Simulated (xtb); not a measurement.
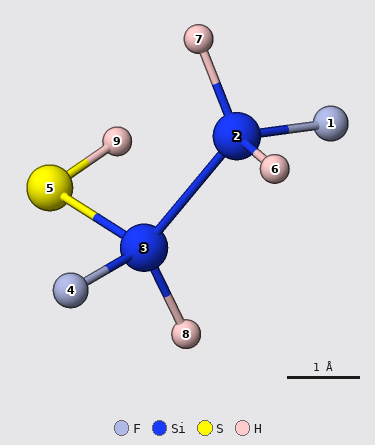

Figure 1. The structure as given in the input (ball-and-stick view, seen at a tilt; atoms are numbered from 1 in the order of the input).

# Calculation of the molecule and its ions, with input and output: Si2H4SF2 (charge −1)

System: Si2H4SF2, charge −1.
Method: GFN1-xTB (xtb 6.7.1).

Some settings of this run were made unusual or wrong on purpose. The geometry was optimised with GFN2-xTB.

What the program printed:
```
* xtb version 6.7.1
   ID    Z sym.   atoms
    1    9 F      1, 4
    2   14 Si     2, 3
    3   16 S      5
    4    1 H      6-9

           -------------------------------------------------
          |                Calculation Setup                |
           -------------------------------------------------

          program call               : xtb mol.xyz -c -1 --vip --wbo --norestart --gfn 2 --input xcontrol
          coordinate file            : mol.xyz
          omp threads                :                     1

           -------------------------------------------------
          |                 G F N 1 - x T B                 |
           -------------------------------------------------

      * Hamiltonian:
        H0-scaling (s, p, d)           1.850000    2.250000    2.000000
        zeta-weighting                 0.000000
      * Dispersion:
        s8                             2.400000
        a1                             0.630000
        a2                             5.000000
        s9                             0.000000
      * Repulsion:
        kExp                           1.500000
        rExp                           1.000000
      * Coulomb:
        alpha                          2.000000
        third order                    atomic
        anisotropic                    false
      * Halogen bond correction:
        rad-scale                      1.300000
        damping                        0.440000

          ...................................................
          :                      SETUP                      :
          :.................................................:
          :  # basis functions                  46          :
          :  # atomic orbitals                  43          :
          :  # shells                           21          :
          :  # electrons                        33          :
          :  # halogen bonds                     0          :
          :  max. iterations                   100          :
          :  Hamiltonian                  GFN1-xTB          :
          :  restarted?                      false          :
          :  GBSA solvation                  false          :
          :  PC potential                    false          :
          :  electronic temp.          300.0000000     K    :
          :  accuracy                    1.0000000          :
          :  -> integral cutoff          0.2500000E+02      :
          :  -> integral neglect         0.1000000E-07      :
          :  -> SCF convergence          0.1000000E-05 Eh   :
          :  -> wf. convergence          0.2000000E-04 e    :
          :  Broyden damping             0.1000000          :
          :  net charge                         -1          :
          :  unpaired electrons                  1          :
          ...................................................

 iter      E             dE          RMSdq      gap      omega  full diag
   1    -20.2502999 -0.202503E+02  0.669E+00    0.51       0.0  T
   2    -20.2629784 -0.126786E-01  0.598E+00    0.49       1.0  T
   3    -20.2615877  0.139076E-02  0.181E+00    0.32       1.0  T
   4    -20.2802125 -0.186249E-01  0.105E+00    0.34       1.0  T
   5    -20.2846793 -0.446681E-02  0.217E-01    0.36       1.0  T
   6    -20.2851321 -0.452739E-03  0.129E-01    0.38       1.0  T
   7    -20.2852742 -0.142065E-03  0.640E-02    0.38       1.0  T
   8    -20.2853078 -0.336882E-04  0.116E-02    0.38       2.9  T
   9    -20.2853080 -0.159006E-06  0.126E-02    0.38       2.6  T
  10    -20.2853090 -0.998049E-06  0.350E-03    0.38       9.5  T
  11    -20.2853090 -0.427305E-07  0.190E-03    0.38      17.6  T
  12    -20.2853091 -0.206187E-07  0.500E-04    0.38      66.6  T
  13    -20.2853091 -0.104093E-08  0.138E-04    0.38     241.1  T
  14    -20.2853091  0.110614E-09  0.147E-04    0.38     226.1  T

   *** convergence criteria satisfied after 14 iterations ***

         #    Occupation            Energy/Eh            Energy/eV
      -------------------------------------------------------------
         1        2.0000           -0.6711943             -18.2641
       ...           ...                  ...                  ...
        11        2.0000           -0.3389091              -9.2222
        12        2.0000           -0.3286278              -8.9424
        13        2.0000           -0.2828123              -7.6957
        14        2.0000           -0.2696959              -7.3388
        15        2.0000           -0.2490711              -6.7776
        16        2.0000           -0.2206176              -6.0033
        17        0.9994           -0.0500338              -1.3615 (HOMO)
        18        0.0006           -0.0359371              -0.9779 (LUMO)
        19                          0.0259019               0.7048
        20                          0.0412688               1.1230
        21                          0.0711752               1.9368
        22                          0.0972319               2.6458
       ...                                ...                  ...
        43                          1.7704450              48.1763
      -------------------------------------------------------------
                  HL-Gap            0.0140966 Eh            0.3836 eV
             Fermi-level           -0.0891556 Eh           -2.4260 eV

 SCC (total)                   0 d,  0 h,  0 min,  0.011 sec
 SCC setup                      ...        0 min,  0.000 sec (  0.888%)
 Dispersion                     ...        0 min,  0.000 sec (  0.344%)
 classical contributions        ...        0 min,  0.000 sec (  0.071%)
 integral evaluation            ...        0 min,  0.002 sec ( 21.144%)
 iterations                     ...        0 min,  0.004 sec ( 41.504%)
 molecular gradient             ...        0 min,  0.004 sec ( 34.557%)
 printout                       ...        0 min,  0.000 sec (  1.378%)

         :::::::::::::::::::::::::::::::::::::::::::::::::::::
         ::                     SUMMARY                     ::
         :::::::::::::::::::::::::::::::::::::::::::::::::::::
         :: total energy             -20.208098764906 Eh    ::
         :: gradient norm              0.076092280769 Eh/a0 ::
         :: HOMO-LUMO gap              0.383588438494 eV    ::
         ::.................................................::
         :: SCC energy               -20.285309062111 Eh    ::
         :: -> electrostatic           0.130629292135 Eh    ::
         :: repulsion energy           0.080622325466 Eh    ::
         :: dispersion energy         -0.003412028261 Eh    ::
         :: halogen bond corr.         0.000000000000 Eh    ::
         :: add. restraining           0.000000000000 Eh    ::
         :: total charge              -1.000000000000 e     ::
         :::::::::::::::::::::::::::::::::::::::::::::::::::::

           -------------------------------------------------
          |        vertical delta SCC IP calculation        |
           -------------------------------------------------

 iter      E             dE          RMSdq      gap      omega  full diag
   1    -20.1181928 -0.201182E+02  0.154E+00    4.64       0.0  T
   2    -20.1252273 -0.703445E-02  0.138E+00    4.57       1.0  T
   3    -20.1369527 -0.117254E-01  0.971E-01    4.24       1.0  T
   4    -20.1330737  0.387900E-02  0.894E-01    4.46       1.0  T
   5    -20.1371769 -0.410326E-02  0.500E-01    4.27       1.0  T
   6    -20.1238253  0.133516E-01  0.100E+00    4.01       1.0  T
   7    -20.1379256 -0.141003E-01  0.215E-01    4.31       1.0  T
   8    -20.1383755 -0.449851E-03  0.109E-01    4.28       1.0  T
   9    -20.1384308 -0.552798E-04  0.795E-02    4.27       1.0  T
  10    -20.1385138 -0.830503E-04  0.157E-02    4.26       2.1  T
  11    -20.1385173 -0.349399E-05  0.258E-03    4.25      12.9  T
  12    -20.1385174 -0.622169E-07  0.137E-03    4.25      24.4  T
  13    -20.1385174 -0.762562E-08  0.115E-03    4.25      29.0  T
  14    -20.1385174 -0.133481E-07  0.260E-04    4.25     128.2  T
  15    -20.1385174 -0.701050E-09  0.831E-05    4.25     400.9  T
  16    -20.1385174 -0.651212E-10  0.377E-05    4.25     884.4  T
     SCC iter.                  ...        0 min,  0.005 sec
     gradient                   ...        0 min,  0.004 sec
------------------------------------------------------------------------
empirical IP shift (eV):    4.8455
delta SCC IP (eV):   -0.8511
------------------------------------------------------------------------
           -------------------------------------------------
          |                Property Printout                |
           -------------------------------------------------

    * Orbital Energies and Occupations

         #    Occupation            Energy/Eh            Energy/eV
      -------------------------------------------------------------
         1        2.0000           -0.8531744             -23.2161
       ...           ...                  ...                  ...
         4        2.0000           -0.6260514             -17.0357
         5        2.0000           -0.5844572             -15.9039
         6        2.0000           -0.5560964             -15.1322
         7        2.0000           -0.5552397             -15.1088
         8        2.0000           -0.5461318             -14.8610
         9        2.0000           -0.5439599             -14.8019
        10        2.0000           -0.5340113             -14.5312
        11        2.0000           -0.5223173             -14.2130
        12        2.0000           -0.5173625             -14.0781
        13        2.0000           -0.4677372             -12.7278
        14        2.0000           -0.4498077             -12.2399
        15        2.0000           -0.4293145             -11.6822
        16        2.0000           -0.4046996             -11.0124 (HOMO)
        17                         -0.2483713              -6.7585 (LUMO)
        18                         -0.2364282              -6.4335
        19                         -0.1706152              -4.6427
        20                         -0.1444673              -3.9312
        21                         -0.1264694              -3.4414
        22                         -0.0914660              -2.4889
        23                         -0.0827763              -2.2525
        24                         -0.0682851              -1.8581
        25                         -0.0608638              -1.6562
        26                         -0.0494878              -1.3466
        27                         -0.0421762              -1.1477
       ...                                ...                  ...
        43                          1.5669554              42.6390
      -------------------------------------------------------------
                  HL-Gap            0.1563282 Eh            4.2539 eV
             Fermi-level           -0.3265355 Eh           -8.8855 eV

  Mulliken/CM5 charges         n(s)   n(p)   n(d)
     1     -0.24610 -0.22712   1.768  5.478  0.000
     2      0.35752  0.16347   1.253  1.701  0.688
     3      0.37271  0.23448   1.199  1.568  0.860
     4     -0.24817 -0.22776   1.768  5.480  0.000
     5     -0.20015 -0.24450   1.885  4.326 -0.012
     6     -0.06134  0.02685   1.061  0.000  0.000
     7     -0.06314  0.02438   1.063  0.000  0.000
     8     -0.05885  0.03024   1.059  0.000  0.000
     9      0.14751  0.21996   0.852  0.000  0.000

Wiberg/Mayer (AO) data.
largest (>0.10) Wiberg bond orders for each atom

 ---------------------------------------------------------------------------
     #   Z sym  total        # sym  WBO       # sym  WBO       # sym  WBO
 ---------------------------------------------------------------------------
     1   9      1.307 --     2      1.272
     2  14      4.192 --     1      1.272     3      0.944     6      0.919
                             7      0.917
     3  14      4.547 --     5      1.301     4      1.252     2      0.944
                             8      0.907
     4   9      1.300 --     3      1.252
     5  16      2.329 --     3      1.301     9      0.925
     6   1      0.991 --     2      0.919
     7   1      0.992 --     2      0.917
     8   1      0.995 --     3      0.907
     9   1      0.983 --     5      0.925
 ---------------------------------------------------------------------------

Topologies differ in total number of bonds
Writing topology from bond orders to xtbtopo.mol

 dipole moment from electron density (au)
     X       Y       Z
  -0.3010   0.3696   0.2733  total (Debye):    1.397

           -------------------------------------------------
          | TOTAL ENERGY              -20.061307081657 Eh   |
          | GRADIENT NORM               0.038563163194 Eh/α |
          | HOMO-LUMO GAP               4.253908174798 eV   |
           -------------------------------------------------

------------------------------------------------------------------------
------------------------------------------------------------------------
 total:
 *  cpu-time:     0 d,  0 h,  0 min,  0.027 sec
 * ratio c/w:     1.000 speedup
 SCF:
 *  cpu-time:     0 d,  0 h,  0 min,  0.021 sec
 * ratio c/w:     1.000 speedup
```

Standard error:
```
normal termination of xtb
```

This output came from the following input.

Input (mol.xyz):
```
9

F     -0.47574000     1.77993000     1.34675000
Si     0.19426000     0.31078000     1.34604000
Si     0.47303000    -0.21008000    -0.87792000
F      1.57970000    -1.37971000    -0.93892000
S     -1.25076000    -1.12610000    -1.79524000
H      1.44110000     0.48801000     2.07854000
H     -0.75542000    -0.49864000     2.10356000
H      0.99578000     0.76770000    -1.82421000
H     -2.11355000    -0.17807000    -1.45570000
```

File xcontrol:
```
$scc
   broydamp=0.1
   guess=sad
   maxiterations=100
$end
```

Launch command:
```bash
xtb mol.xyz -c -1 --vip --wbo --norestart --gfn 2 --input xcontrol > run.log
```

Outcome:

- outcome: converged
- electrons treated: 33
- total energy: −20.208099 hartree
- dispersion energy: −0.003412 hartree
- basis functions: 46
- hardware: 1 thread of Arm Neoverse V1, 24 GiB of memory available, shared host
- peak memory: 0.072 GiB

Some settings of this run were drawn to be unusual or wrong (max_iter set to 100; sf set to xyz file (from qcschema); charge set to -1 (from 0)). It converged; results that depend on the unusual settings are not reference values.
